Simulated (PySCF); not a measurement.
# H8N2SSi2: core binding energies at several levels of theory, part 2 of 4

PySCF 2.14.0. Atoms count from 0. The steps go on from the part before.

## Step 5: X-ray photoelectron lines: PBE0, X2C

Job settings and geometry (Å):

```
{"job": {"kind": "xps", "xc": "PBE0"}, "charge": 0, "multiplicity": 1}
N     -1.534708     1.268366     0.727410
Si    -0.586080    -0.130058     0.378672
N     -1.439828    -1.063568    -0.799016
Si     1.537136     0.598217    -0.323148
S      2.724102    -1.194042    -0.576235
H     -2.507482     1.164103     0.997016
H     -1.117036     2.090324     1.146971
H     -0.335202    -1.108224     1.495851
H     -1.615928    -0.664762    -1.715210
H     -1.232016    -2.053423    -0.871592
H      1.501835     1.199716    -1.692387
H      2.211930     1.587168     0.581939
H      2.398097    -1.710705     0.630058
```

Level: delta-SCF UKS PBE0, pcX-2 on the ionised atom, pcseg-1 elsewhere, spin-free X2C.

The log of the run:

```text
ground state, core basis on atom 0 (N), 153 functions
  cycle   1  E = -1093.09221904  |g| = 5.43e-01
  cycle   2  E = -1093.03111188  |g| = 7.53e-01
  cycle   3  E = -1093.16048912  |g| = 4.81e-02
  cycle   4  E = -1093.16102252  |g| = 1.98e-02
  cycle   5  E = -1093.16115133  |g| = 3.94e-03
  cycle   6  E = -1093.16115381  |g| = 9.26e-04
  cycle   7  E = -1093.16115469  |g| = 2.31e-04
  E(ground) = -1093.16116943 Eh
hole in N 1s of atom 0
  cycle   1  E = -1077.61290963  |g| = 1.87e+00
  cycle   2  E = -1076.60244069  |g| = 2.07e+00
  cycle   3  E = -1078.17812417  |g| = 4.61e-01
  cycle   4  E = -1078.28523291  |g| = 1.95e-01
  cycle   5  E = -1078.30964974  |g| = 5.89e-02
  cycle   6  E = -1078.31144814  |g| = 1.89e-02
  cycle   7  E = -1078.31162699  |g| = 6.77e-03
  cycle   8  E = -1078.31165155  |g| = 2.56e-03
  cycle   9  E = -1078.31165576  |g| = 8.05e-04
  cycle  10  E = -1078.31165674  |g| = 2.35e-04
  E(ion) = -1078.31164326 Eh   <S^2> = 0.7604   hole on atom = 1.000   binding energy = 404.076 eV
ground state, core basis on atom 1 (Si), 164 functions
  cycle   1  E = -1093.22216765  |g| = 2.11e-01
  cycle   2  E = -1093.22222494  |g| = 3.85e-02
  cycle   3  E = -1093.22220625  |g| = 3.45e-02
  cycle   4  E = -1093.22243435  |g| = 7.36e-03
  cycle   5  E = -1093.22244591  |g| = 7.74e-04
  cycle   6  E = -1093.22244408  |g| = 1.25e-04
  E(ground) = -1093.22240298 Eh
hole in Si 1s of atom 1
  cycle   1  E = -1024.35372360  |g| = 4.39e+00
  cycle   2  E = -1024.61473093  |g| = 1.98e+00
  cycle   3  E = -1025.16067810  |g| = 6.91e-01
  cycle   4  E = -1025.40398791  |g| = 2.44e-01
  cycle   5  E = -1025.43318456  |g| = 8.20e-02
  cycle   6  E = -1025.43647837  |g| = 1.28e-02
  cycle   7  E = -1025.43654238  |g| = 5.74e-03
  cycle   8  E = -1025.43656026  |g| = 1.08e-03
  cycle   9  E = -1025.43656128  |g| = 4.82e-04
  E(ion) = -1025.43655031 Eh   <S^2> = 0.7518   hole on atom = 1.000   binding energy = 1844.547 eV
hole in Si 2p of atom 1
  cycle   1  E = -1088.96846080  |g| = 1.23e+00
  cycle   2  E = -1088.89941549  |g| = 1.04e+00
  cycle   3  E = -1089.26791663  |g| = 2.44e-01
  cycle   4  E = -1089.30002363  |g| = 8.10e-02
  cycle   5  E = -1089.30281379  |g| = 3.43e-02
  cycle   6  E = -1089.30340182  |g| = 5.08e-03
  cycle   7  E = -1089.30341824  |g| = 1.26e-03
  cycle   8  E = -1089.30341912  |g| = 5.55e-04
  cycle   9  E = -1089.30341849  |g| = 2.45e-04
  E(ion) = -1089.30338971 Eh   <S^2> = 0.7524   hole on atom = 1.002   binding energy = 106.642 eV
  2p3/2 = 106.447 eV   2p1/2 = 107.063 eV
ground state, core basis on atom 3 (Si), 164 functions
  cycle   1  E = -1093.21297207  |g| = 2.07e-01
  cycle   2  E = -1093.21299621  |g| = 2.68e-02
  cycle   3  E = -1093.21296148  |g| = 2.63e-02
  cycle   4  E = -1093.21312222  |g| = 4.65e-03
  cycle   5  E = -1093.21312711  |g| = 7.70e-04
  cycle   6  E = -1093.21312665  |g| = 9.48e-05
  E(ground) = -1093.21297523 Eh
hole in Si 1s of atom 3
  cycle   1  E = -1024.34808150  |g| = 4.39e+00
  cycle   2  E = -1024.52839948  |g| = 2.02e+00
  cycle   3  E = -1025.06242675  |g| = 7.69e-01
  cycle   4  E = -1025.38496528  |g| = 3.09e-01
  cycle   5  E = -1025.43875332  |g| = 9.70e-02
  cycle   6  E = -1025.44270462  |g| = 2.68e-02
  cycle   7  E = -1025.44306596  |g| = 7.12e-03
  cycle   8  E = -1025.44309791  |g| = 1.66e-03
  cycle   9  E = -1025.44309846  |g| = 5.09e-04
  cycle  10  E = -1025.44309788  |g| = 2.29e-04
  E(ion) = -1025.44296609 Eh   <S^2> = 0.7521   hole on atom = 1.000   binding energy = 1844.116 eV
hole in Si 2p of atom 3
  cycle   1  E = -1088.95825594  |g| = 1.22e+00
  cycle   2  E = -1088.82813732  |g| = 1.08e+00
  cycle   3  E = -1089.24358868  |g| = 2.97e-01
  cycle   4  E = -1089.29667565  |g| = 9.47e-02
  cycle   5  E = -1089.30038983  |g| = 4.22e-02
  cycle   6  E = -1089.30128528  |g| = 6.72e-03
  cycle   7  E = -1089.30131345  |g| = 1.60e-03
  cycle   8  E = -1089.30131477  |g| = 7.43e-04
  cycle   9  E = -1089.30131582  |g| = 3.54e-04
  E(ion) = -1089.30115557 Eh   <S^2> = 0.7540   hole on atom = 1.002   binding energy = 106.446 eV
  2p3/2 = 106.198 eV   2p1/2 = 106.816 eV
ground state, core basis on atom 4 (S), 164 functions
  cycle   1  E = -1093.28266149  |g| = 2.77e-01
  cycle   2  E = -1093.28277383  |g| = 2.72e-02
  cycle   3  E = -1093.28280028  |g| = 1.59e-02
  cycle   4  E = -1093.28284288  |g| = 2.95e-03
  cycle   5  E = -1093.28284365  |g| = 9.01e-04
  cycle   6  E = -1093.28284298  |g| = 6.72e-05
  E(ground) = -1093.28303021 Eh
hole in S 1s of atom 4
  cycle   1  E = -1001.15661850  |g| = 5.13e+00
  cycle   2  E = -999.75709687  |g| = 2.45e+00
  cycle   3  E = -989.82857669  |g| = 3.33e+00
  cycle   4  E = -1002.24411780  |g| = 4.85e-01
  cycle   5  E = -1002.33015839  |g| = 2.28e-01
  cycle   6  E = -1002.35832331  |g| = 8.84e-02
  cycle   7  E = -1002.36240680  |g| = 2.34e-02
  cycle   8  E = -1002.36267108  |g| = 6.54e-03
  cycle   9  E = -1002.36269541  |g| = 1.68e-03
  cycle  10  E = -1002.36269730  |g| = 7.75e-04
  cycle  11  E = -1002.36269873  |g| = 2.13e-04
  E(ion) = -1002.36281635 Eh   <S^2> = 0.7516   hole on atom = 1.000   binding energy = 2474.065 eV
hole in S 2p of atom 4
  cycle   1  E = -1086.64632489  |g| = 1.51e+00
  cycle   2  E = -1085.02306534  |g| = 1.70e+00
  cycle   3  E = -1086.62224864  |g| = 9.03e-01
  cycle   4  E = -1087.04497625  |g| = 1.85e-01
  cycle   5  E = -1087.07505296  |g| = 8.46e-02
  cycle   6  E = -1087.07789317  |g| = 3.03e-02
  cycle   7  E = -1087.07826205  |g| = 1.11e-02
  cycle   8  E = -1087.07831765  |g| = 2.03e-03
  cycle   9  E = -1087.07831935  |g| = 4.76e-04
  E(ion) = -1087.07846692 Eh   <S^2> = 0.7521   hole on atom = 1.001   binding energy = 168.835 eV
  2p3/2 = 168.531 eV   2p1/2 = 169.756 eV
```

Run time: 49 s. Hardware: 1 thread of Arm Neoverse V2, shared host; peak memory 0.65 GiB.

The holes in one table. −ε is the ground-state orbital energy:

| hole | stands for | environment | ΔSCF (eV; 2p as the shell's mean) | −ε (eV) | ⟨S²⟩ |
| --- | --- | --- | --- | --- | --- |
| N1s on N0 | N0, N2 | nitrogen bonded to Si, 2 H | 404.08 | 391.2 | 0.760 |
| Si1s on Si1 | Si1 | silicon bonded to 2 N, Si, H | 1844.55 | 1807.0 | 0.752 |
| Si2p on Si1 | Si1 | silicon bonded to 2 N, Si, H | 106.65 | 99.8 | 0.752 |
| Si1s on Si3 | Si3 | silicon bonded to S, Si, 2 H | 1844.12 | 1806.9 | 0.752 |
| Si2p on Si3 | Si3 | silicon bonded to S, Si, 2 H | 106.40 | 99.8 | 0.754 |
| S1s on S4 | S4 | sulfur bonded to Si, H | 2474.07 | 2429.6 | 0.752 |
| S2p on S4 | S4 | sulfur bonded to Si, H | 168.94 | 161.3 | 0.752 |

Each hole run stands for the others of its class of like atoms.

With the spin-orbit splitting: Si1 2p3/2 106.45, 2p1/2 107.06 eV; Si3 2p3/2 106.20, 2p1/2 106.82 eV; S4 2p3/2 168.53, 2p1/2 169.76 eV. The table gives each 2p level as the mean over the whole 2p shell (two parts 2p3/2, one part 2p1/2), which differs a little from the single hole in the log.

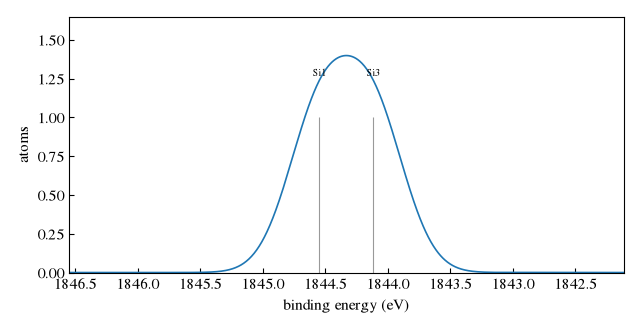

The Si1s photoelectron lines, weighted by the number of atoms. Lines are broadened to a width of 0.60 eV (Gaussian).

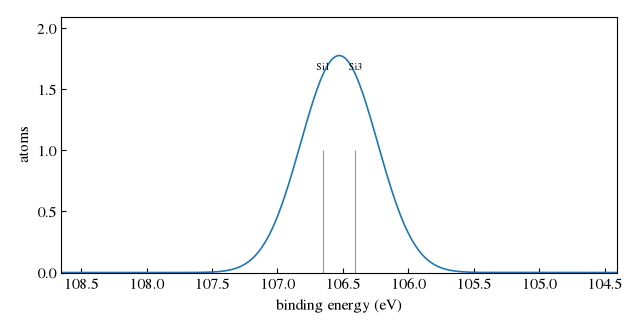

The Si2p photoelectron lines, weighted by the number of atoms. Lines are broadened to a width of 0.60 eV (Gaussian).

## Step 6: Core holes by ΔSCF: PBE, X2C

Settings changed since step 5:

```diff
@@ -1,2 +1,2 @@
-{"job": {"kind": "xps", "xc": "PBE0"}, "charge": 0, "multiplicity": 1}
+{"job": {"kind": "xps", "xc": "PBE"}, "charge": 0, "multiplicity": 1}
 N     -1.534708     1.268366     0.727410
```

With the program's defaults for keys left out, this is: delta-SCF UKS PBE, pcX-2 on the ionised atom, pcseg-1 elsewhere, spin-free X2C.

The log of the run:

```text
ground state, core basis on atom 0 (N), 153 functions
  cycle   1  E = -1092.96000873  |g| = 6.91e-01
  cycle   2  E = -1092.61358623  |g| = 1.38e+00
  cycle   3  E = -1093.06557179  |g| = 1.07e-01
  cycle   4  E = -1093.06903305  |g| = 4.77e-02
  cycle   5  E = -1093.06967995  |g| = 1.72e-02
  cycle   6  E = -1093.06974982  |g| = 5.75e-03
  cycle   7  E = -1093.06975953  |g| = 1.41e-03
  cycle   8  E = -1093.06975919  |g| = 4.64e-04
  E(ground) = -1093.06976528 Eh
hole in N 1s of atom 0
  cycle   1  E = -1077.53276691  |g| = 1.88e+00
  cycle   2  E = -1073.19472900  |g| = 3.06e+00
  cycle   3  E = -1077.81238321  |g| = 7.54e-01
  cycle   4  E = -1078.01806831  |g| = 5.98e-01
  cycle   5  E = -1078.20983373  |g| = 2.10e-01
  cycle   6  E = -1078.23044180  |g| = 7.29e-02
  cycle   7  E = -1078.23318293  |g| = 2.52e-02
  cycle   8  E = -1078.23355401  |g| = 7.88e-03
  cycle   9  E = -1078.23359716  |g| = 1.23e-03
  cycle  10  E = -1078.23359719  |g| = 5.22e-04
  cycle  11  E = -1078.23359724  |g| = 1.30e-04
  E(ion) = -1078.23355860 Eh   <S^2> = 0.7585   hole on atom = 1.000   binding energy = 403.714 eV
ground state, core basis on atom 1 (Si), 164 functions
  cycle   1  E = -1093.13088177  |g| = 2.70e-01
  cycle   2  E = -1093.13077635  |g| = 5.80e-02
  cycle   3  E = -1093.13048268  |g| = 6.03e-02
  cycle   4  E = -1093.13119755  |g| = 1.77e-02
  cycle   5  E = -1093.13126741  |g| = 3.10e-03
  cycle   6  E = -1093.13126919  |g| = 4.93e-04
  E(ground) = -1093.13121173 Eh
hole in Si 1s of atom 1
  cycle   1  E = -1024.29733047  |g| = 4.42e+00
  cycle   2  E = -1022.22904493  |g| = 2.86e+00
  cycle   3  E = -1017.63639636  |g| = 2.48e+00
  cycle   4  E = -1024.71114813  |g| = 1.13e+00
  cycle   5  E = -1025.28742942  |g| = 4.64e-01
  cycle   6  E = -1025.38023715  |g| = 1.33e-01
  cycle   7  E = -1025.38835364  |g| = 6.34e-02
  cycle   8  E = -1025.39024140  |g| = 2.08e-02
  cycle   9  E = -1025.39043256  |g| = 5.93e-03
  cycle  10  E = -1025.39045473  |g| = 1.66e-03
  cycle  11  E = -1025.39045738  |g| = 4.03e-04
  E(ion) = -1025.39045083 Eh   <S^2> = 0.7514   hole on atom = 1.000   binding energy = 1843.320 eV
hole in Si 2p of atom 1
  cycle   1  E = -1088.88791473  |g| = 1.24e+00
  cycle   2  E = -1087.44233493  |g| = 1.82e+00
  cycle   3  E = -1088.99279129  |g| = 5.49e-01
  cycle   4  E = -1089.21036570  |g| = 1.59e-01
  cycle   5  E = -1089.21953165  |g| = 1.09e-01
  cycle   6  E = -1089.22623295  |g| = 3.55e-02
  cycle   7  E = -1089.22680663  |g| = 1.02e-02
  cycle   8  E = -1089.22687343  |g| = 2.73e-03
  cycle   9  E = -1089.22687842  |g| = 8.61e-04
  cycle  10  E = -1089.22687854  |g| = 2.86e-04
  E(ion) = -1089.22684782 Eh   <S^2> = 0.7515   hole on atom = 1.002   binding energy = 106.243 eV
  2p3/2 = 106.047 eV   2p1/2 = 106.671 eV
ground state, core basis on atom 3 (Si), 164 functions
  cycle   1  E = -1093.12191054  |g| = 2.66e-01
  cycle   2  E = -1093.12173198  |g| = 4.87e-02
  cycle   3  E = -1093.12109809  |g| = 6.46e-02
  cycle   4  E = -1093.12216434  |g| = 1.36e-02
  cycle   5  E = -1093.12220276  |g| = 3.26e-03
  cycle   6  E = -1093.12220800  |g| = 5.75e-04
  cycle   7  E = -1093.12220576  |g| = 1.58e-04
  E(ground) = -1093.12200393 Eh
hole in Si 1s of atom 3
  cycle   1  E = -1024.29211472  |g| = 4.42e+00
  cycle   2  E = -1021.33967573  |g| = 3.09e+00
  cycle   3  E = -1012.80579273  |g| = 3.32e+00
  cycle   4  E = -1025.04008883  |g| = 6.90e-01
  cycle   5  E = -1024.68630293  |g| = 9.83e-01
  cycle   6  E = -1025.38771589  |g| = 1.14e-01
  cycle   7  E = -1025.38953825  |g| = 1.07e-01
  cycle   8  E = -1025.39552567  |g| = 3.93e-02
  cycle   9  E = -1025.39636507  |g| = 7.47e-03
  cycle  10  E = -1025.39639498  |g| = 3.23e-03
  cycle  11  E = -1025.39640089  |g| = 9.49e-04
  cycle  12  E = -1025.39640019  |g| = 2.49e-04
  E(ion) = -1025.39621463 Eh   <S^2> = 0.7516   hole on atom = 1.000   binding energy = 1842.913 eV
hole in Si 2p of atom 3
  cycle   1  E = -1088.87797019  |g| = 1.23e+00
  cycle   2  E = -1086.36874535  |g| = 2.12e+00
  cycle   3  E = -1088.78971255  |g| = 9.03e-01
  cycle   4  E = -1089.20754825  |g| = 1.63e-01
  cycle   5  E = -1089.21274267  |g| = 1.33e-01
  cycle   6  E = -1089.22305243  |g| = 4.00e-02
  cycle   7  E = -1089.22426677  |g| = 1.09e-02
  cycle   8  E = -1089.22433041  |g| = 4.93e-03
  cycle   9  E = -1089.22434188  |g| = 2.02e-03
  cycle  10  E = -1089.22434262  |g| = 6.41e-04
  cycle  11  E = -1089.22434346  |g| = 1.16e-04
  E(ion) = -1089.22412145 Eh   <S^2> = 0.7524   hole on atom = 1.002   binding energy = 106.067 eV
  2p3/2 = 105.808 eV   2p1/2 = 106.433 eV
ground state, core basis on atom 4 (S), 164 functions
  cycle   1  E = -1093.19215980  |g| = 3.54e-01
  cycle   2  E = -1093.19221658  |g| = 4.52e-02
  cycle   3  E = -1093.19214414  |g| = 3.76e-02
  cycle   4  E = -1093.19246525  |g| = 1.03e-02
  cycle   5  E = -1093.19248772  |g| = 3.77e-03
  cycle   6  E = -1093.19249348  |g| = 2.53e-04
  E(ground) = -1093.19270059 Eh
hole in S 1s of atom 4
  cycle   1  E = -1001.10748695  |g| = 5.17e+00
  cycle   2  E = -997.03487231  |g| = 3.22e+00
  cycle   3  E = -973.82754386  |g| = 4.25e+00
  cycle   4  E = -1002.14524426  |g| = 5.70e-01
  cycle   5  E = -1002.13804626  |g| = 5.88e-01
  cycle   6  E = -1002.30666697  |g| = 1.80e-01
  cycle   7  E = -1002.31874124  |g| = 9.12e-02
  cycle   8  E = -1002.32251644  |g| = 2.10e-02
  cycle   9  E = -1002.32277026  |g| = 3.91e-03
  cycle  10  E = -1002.32277767  |g| = 1.63e-03
  cycle  11  E = -1002.32277980  |g| = 3.03e-04
  E(ion) = -1002.32289482 Eh   <S^2> = 0.7512   hole on atom = 1.000   binding energy = 2472.693 eV
hole in S 2p of atom 4
  cycle   1  E = -1086.56865952  |g| = 1.53e+00
  cycle   2  E = -1082.62948584  |g| = 2.44e+00
  cycle   3  E = -1086.19107952  |g| = 1.19e+00
  cycle   4  E = -1086.97150651  |g| = 1.88e-01
  cycle   5  E = -1086.98717094  |g| = 1.56e-01
  cycle   6  E = -1087.00307946  |g| = 3.96e-02
  cycle   7  E = -1087.00398973  |g| = 8.56e-03
  cycle   8  E = -1087.00402942  |g| = 2.68e-03
  cycle   9  E = -1087.00403626  |g| = 7.88e-04
  cycle  10  E = -1087.00403548  |g| = 1.84e-04
  E(ion) = -1087.00418903 Eh   <S^2> = 0.7513   hole on atom = 1.001   binding energy = 168.398 eV
  2p3/2 = 168.115 eV   2p1/2 = 169.354 eV
```

It took 24 s on 1 thread of Arm Neoverse V2, shared host; peak memory 0.62 GiB.

Binding energies by hole, beside the orbital energy of the ground state; the difference holds orbital relaxation and, for a density functional, its self-interaction error:

| hole | stands for | environment | ΔSCF (eV; 2p as the shell's mean) | −ε (eV) | ⟨S²⟩ |
| --- | --- | --- | --- | --- | --- |
| N1s on N0 | N0, N2 | nitrogen bonded to Si, 2 H | 403.71 | 380.4 | 0.759 |
| Si1s on Si1 | Si1 | silicon bonded to 2 N, Si, H | 1843.32 | 1783.8 | 0.751 |
| Si2p on Si1 | Si1 | silicon bonded to 2 N, Si, H | 106.26 | 94.2 | 0.752 |
| Si1s on Si3 | Si3 | silicon bonded to S, Si, 2 H | 1842.91 | 1783.6 | 0.752 |
| Si2p on Si3 | Si3 | silicon bonded to S, Si, 2 H | 106.02 | 94.2 | 0.752 |
| S1s on S4 | S4 | sulfur bonded to Si, H | 2472.69 | 2402.7 | 0.751 |
| S2p on S4 | S4 | sulfur bonded to Si, H | 168.53 | 154.6 | 0.751 |

Each hole run stands for the others of its class of like atoms.

With the spin-orbit splitting: Si1 2p3/2 106.05, 2p1/2 106.67 eV; Si3 2p3/2 105.81, 2p1/2 106.43 eV; S4 2p3/2 168.12, 2p1/2 169.35 eV. The table gives each 2p level as the mean over the whole 2p shell (two parts 2p3/2, one part 2p1/2), which differs a little from the single hole in the log.

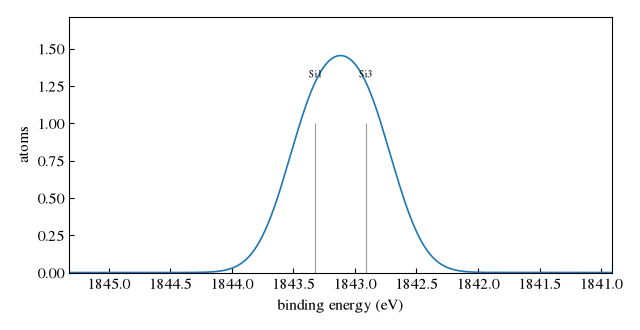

The Si1s photoelectron lines, weighted by the number of atoms. Lines are broadened to a width of 0.60 eV (Gaussian).

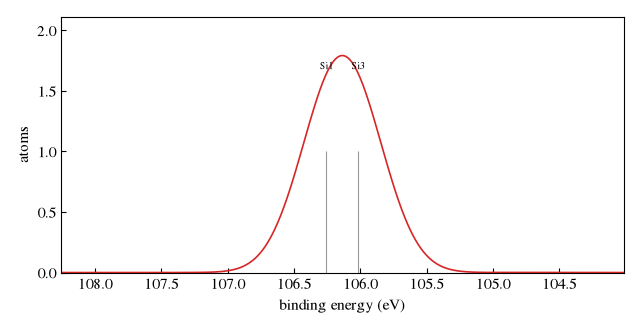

The Si2p photoelectron lines, weighted by the number of atoms. Lines are broadened to a width of 0.60 eV (Gaussian).

[end of part 2 of 4]
